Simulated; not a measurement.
# Amorphous Ge₂Sb₂Te₅: pair distribution functions

Amorphous Ge₂Sb₂Te₅ at 5.97 g/cm³. 72 atoms were held at 1400 K for 1.05 ps with the machine-learned potential MACE-MP-0b2 and cooled to 300 K within 4 ps, a quench that leaves the atoms little time to order. After that the atoms were relaxed with PBE+D3(BJ) in the fixed cell. The density is an input, not a result. g(r) compares the number of pairs at each distance with that of a uniform spread of atoms, here smoothed by 0.09 Å.

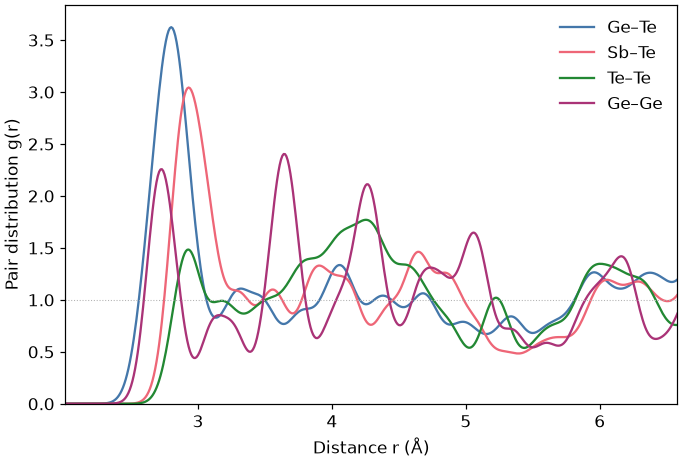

g(r) of Ge–Te peaks at 2.8 Å. The first shell has no sharp end: counted to 3.1 Å, a Ge atom has 2.3 Te neighbours on average, and 0.1 Å less or more makes that 2.2 or 2.5. g(r) of Sb–Te peaks at 2.9 Å. The first shell has no sharp end: counted to 3.4 Å, a Sb atom has 2.6 Te neighbours on average, and 0.1 Å less or more makes that 2.2 or 2.7. The curves end at 6.6 Å, half the width of the periodic box.

Unless a measurement is named, the values are calculated.

The run (relaxation of atoms, PBE+D3(BJ), Ge2Sb2Te5, 72 atoms, k-mesh 1×1×1, cutoff 420 eV) took 13 min on 4 threads of Arm Neoverse V2, shared host.
